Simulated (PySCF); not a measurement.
Input

```
{"job": {"kind": "nmr", "xc": "PBE0", "basis": "pcSseg-1"}, "charge": 0, "multiplicity": 1}
C      3.166309    -0.647143    -0.301434
C      1.679264    -0.674779    -0.090863
O      1.047608    -1.668690     0.202821
O      1.122906     0.516242    -0.261806
C     -0.240912     0.553728    -0.082403
C     -0.982244     1.659544    -0.210416
C     -2.398867     1.444508     0.028943
C     -2.774243     0.197058     0.340062
Si    -1.274653    -0.966623     0.375990
H      3.576091    -1.640562    -0.149979
H      3.618984     0.053268     0.397018
H      3.383526    -0.304284    -1.310693
H     -0.599414     2.636243    -0.466291
H     -3.073558     2.285806    -0.053762
H     -3.806626    -0.043659     0.531627
H     -1.058464    -1.441293     1.736794
H     -1.392704    -1.947334    -0.695520
```

Run with:

```sh
OMP_NUM_THREADS=1 python probes_run.py task.json out
```

Geometry: GFN2-xTB.

Level of theory: PBE0/pcSseg-1, SCF density, gas phase, non-relativistic (PySCF 2.14.0).

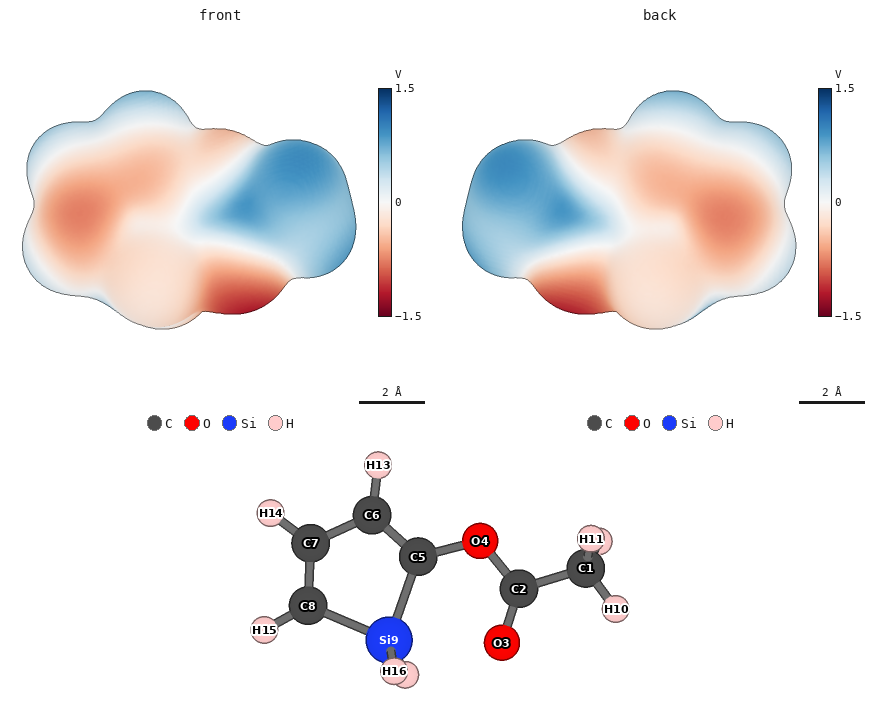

C6H8O2Si (SMILES CC(=O)OC1=CC=C[SiH2]1). The electrostatic potential painted on the density surface at 0.001 e/bohr³, seen from the front and from behind; red is negative and blue positive. The bare structure is drawn below in the same view.

> Where is the surface potential most negative and most positive?

The most negative region (about −1.2 V, or −28 kcal/mol for a unit charge) lies over O3, the most positive (about +0.9 V, or +21 kcal/mol for a unit charge) over H11 and H12. O3 is a likely acceptor of a hydrogen bond.

> What dipole moment does the calculation give?

Its dipole moment is 2.34 D.

Cost: the PBE0/pcSseg-1 NMR shielding run behind this (17 atoms in its input) needed 2.6 min of wall time on one thread of Intel Xeon at 2.5 GHz, with a peak memory of 0.89 GiB. The host was shared, so the time is rough.
